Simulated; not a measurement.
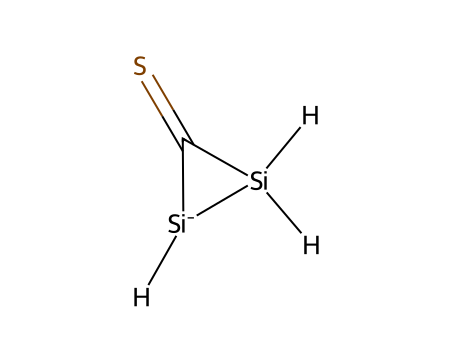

Structural formula above. State: charge −1, singlet. The geometry was computed by an optimisation with PBE0-D4/def2-TZVPD. No frequency run is at hand to confirm it as a minimum.

What does the molecule look like in three dimensions?

The species is CH₃SSi₂⁻. As SMILES it reads `S=C1[SiH-][SiH2]1`. Independent rings (smallest set): 1 of 3 members. Among its groups: Si–H bond. This geometry has C1 symmetry. Coordination, clear cases only: 1 Si trigonal pyramidal.

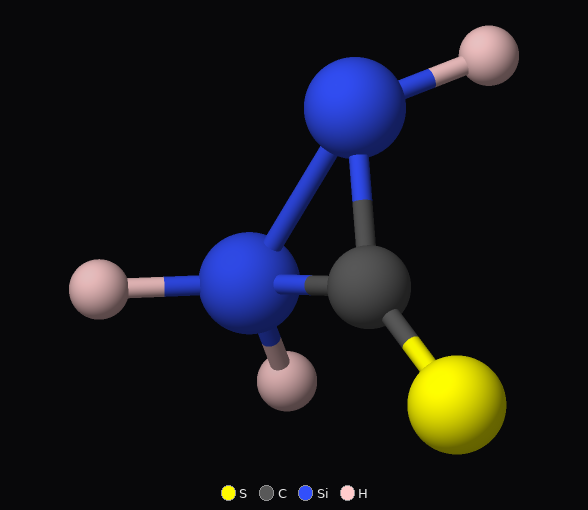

The PBE0-D4/def2-TZVPD relaxation behind this (7 atoms in its input) needed 80 s of wall time on 2 threads of Arm Neoverse V1. The host was shared, so the time is rough. The program was a development build.
